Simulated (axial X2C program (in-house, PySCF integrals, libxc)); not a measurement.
Relativistic diatomic calculation, with input and output: RaS

- system: RaS, single determinant with Ω = 0.
- method: PBE0, two-component X2C with atomic mean-field Coulomb and Gaunt terms, Ra dyall-v2z, S dyall-v2z (cores contracted) (axial X2C program (in-house, PySCF integrals, libxc))

Input:
```
{"zs": [88, 16], "q": 0, "bas": ["dyall-v2z", "dyall-v2z"], "levels": ["PBE0", "HF", "B3LYP", "BP86"], "cc": false, "r0": 2.67, "npts": 10, "nst": 2, "ntry": 6, "opt": {"nrad": 30, "nth": 6}}
```

The line is the task of a batch: nuclear charges, charge, bases, the levels to run, a first guess of the distance and further settings. This report covers PBE0 with spin-orbit coupling. The log is that of the reference distance 2.656 Å.

Hardware: 1 thread of Arm Neoverse N1, 98 GiB of memory available, shared host.

The run was one of a batch that the task file lists, launched with:
```bash
python <driver script> task.json out
```

Output:
```
two-component X2C + atomic mean field  PBE0
basis functions 175  fitting functions 974  grid points 300
iter        total energy     max residual
   1     -25398.460757391     6.82e-01
   2     -25398.462519052     7.90e-04
   3     -25398.462522220     5.35e-03
   4     -25398.462526007     7.23e-04
   5     -25398.462526350     2.20e-03
   6     -25398.462527917     8.38e-05
   7     -25398.462527932     8.11e-05
   8     -25398.462527946     1.32e-05
   9     -25398.462527946     2.02e-06
converged
one-electron -35098.46304095  Coulomb 9919.24834164  exact exchange -116.57392630  xc functional -357.12035469  nuclear repulsion 280.52767808  atomic mean-field constant -26.08122572
```

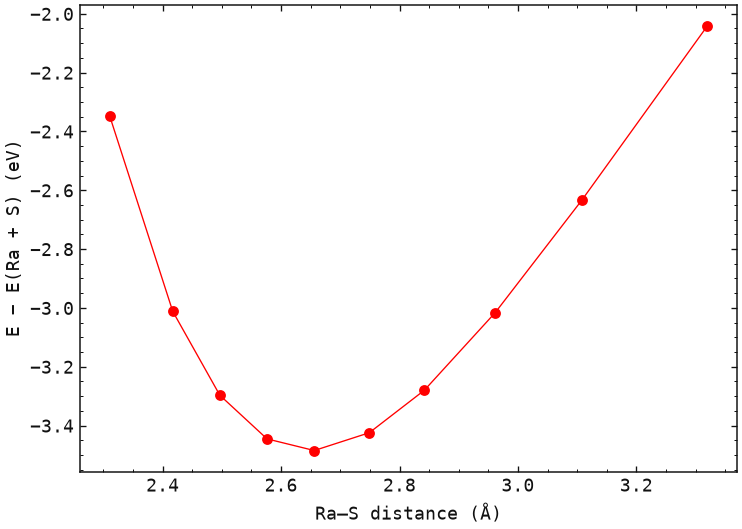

*Energy at 10 bond lengths, for one set of occupations held fixed; the line joins the points.*

A polynomial of degree 6 through 9 points gives rₑ = 2.649 Å, ωₑ = 365.0 cm⁻¹, ωₑxₑ = 0.96 cm⁻¹ and Bₑ = 0.08574 cm⁻¹. The minimum lies 3.49 eV below Ra + S, each computed as one determinant at the same level.

Outcome:

- outcome: converged
- bond length rₑ: 2.649 Å
- ωₑ: 365.0 cm⁻¹
- energy at the minimum: −25398.46254 hartree
- depth below the fragments: 3.49 eV
- wall time: 7.9 s
- peak memory: 0.29 GiB

What is odd here:

The input is odd on purpose: coarse grid (nrad = 30.0) (nth = 6.0). The program ran to the end. Its numbers are those of the input as typed; this run alone doesn't show how far the oddity moves them.
